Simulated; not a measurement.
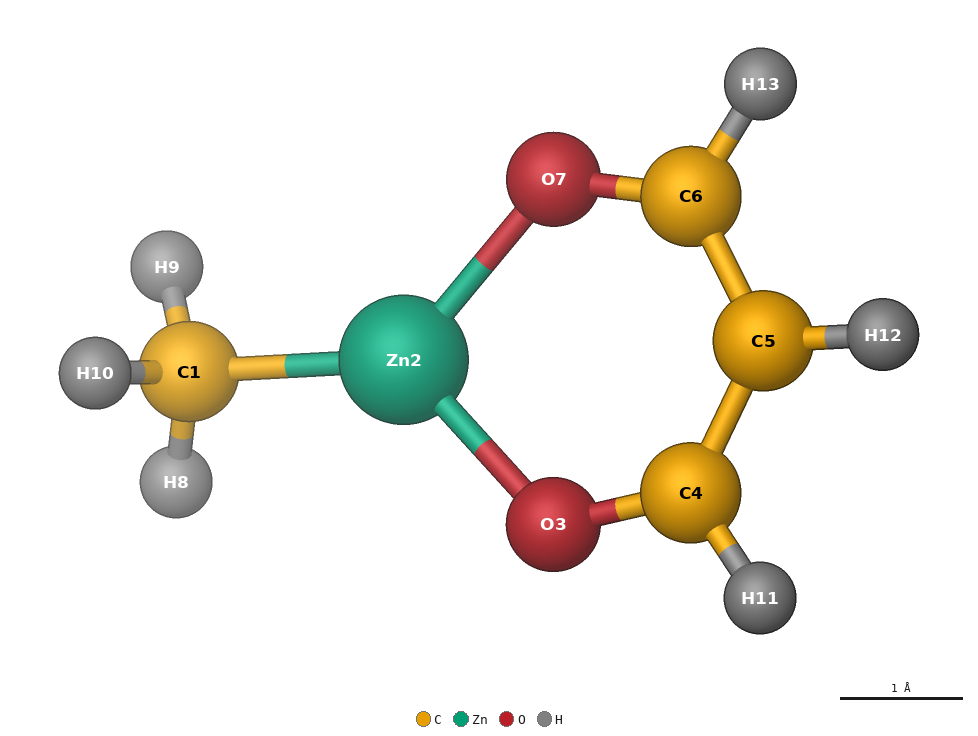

Orthographic view. Atoms fade into the background with distance from the viewer. The geometry was computed by an optimisation with PBE0-D4/def2-TZVP.

Write a Z-matrix (Å, degrees) in the order of the atom numbers, with these reference atoms: 2 to 1; 3 to 2, 1; 4 to 3, 2, 1; 5 to 4, 3, 2; 6 to 5, 4, 3; 7 to 6, 5, 4; 8 to 1, 2, 7; 9 to 1, 8, 2; 10 to 1, 9, 8; 11 to 4, 3, 2; 12 to 5, 6, 7; 13 to 6, 7, 2.

```
C  
Zn   1   1.944
O    2   1.971   1   133.4
C    3   1.260   2   124.3   1   180.0
C    4   1.392   3   127.4   2     0.0
C    5   1.392   4   123.7   3     0.0
O    6   1.260   5   127.4   4     0.0
H    1   1.092   2   110.8   7   144.6
H    1   1.091   8   108.6   2   122.1
H    1   1.092   9   108.1   8  -116.8
H    4   1.099   3   115.7   2   180.0
H    5   1.082   6   118.1   7   180.0
H    6   1.099   7   115.7   2   180.0
```

Cost: a run of the PBE0-D4/def2-TZVP relaxation behind this (13 atoms in its input) took 32 s of wall time on 8 threads of Arm Neoverse V1. The host was shared with other jobs. The program was a development build.
